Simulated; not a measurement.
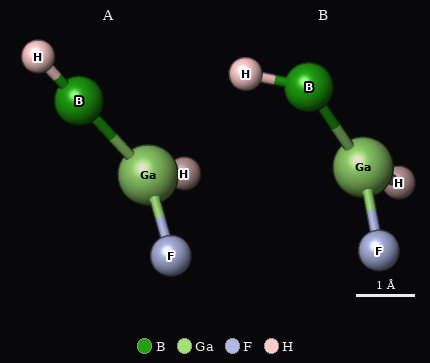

Two geometries of GaBH2F (multiplicity 2), drawn at one scale. One is the start of a relaxation, the other its converged end. Style: ball-and-stick. Shown from a free direction.

The calculation used an electronic-structure code, UKS PBE0-D4/def2-TZVP. Set-up: force threshold 0.005 eV/Å; at most 200 steps.

### Which geometry has the lower energy?

Structure A is the relaxed one. The B atom moves most after the best rigid fit: 0.39 Å. By element the largest moves are B 0.39 Å, H 0.34 Å, F 0.16 Å, Ga 0.14 Å. Near-neighbour distances that change, for instance: B–Ga 2.032 → 2.005 Å, B–H 1.161 → 1.184 Å, Ga–H 1.575 → 1.553 Å. Bond angles that change, for instance: Ga–B–H 135.8° → 179.4°, B–Ga–H 143.4° → 131.6°, F–Ga–H 107.0° → 115.4°. After 10 accepted moves (13 points after the start) the energy has fallen by 12.2 kJ/mol. The largest force component goes from 0.65 to 0.003 eV/Å. The line search rejected the trial steps at points 3, 5, 7 of the run, counted from 0. Cost: 28 s on 2 threads of Intel Xeon Platinum 8488C (shared host).
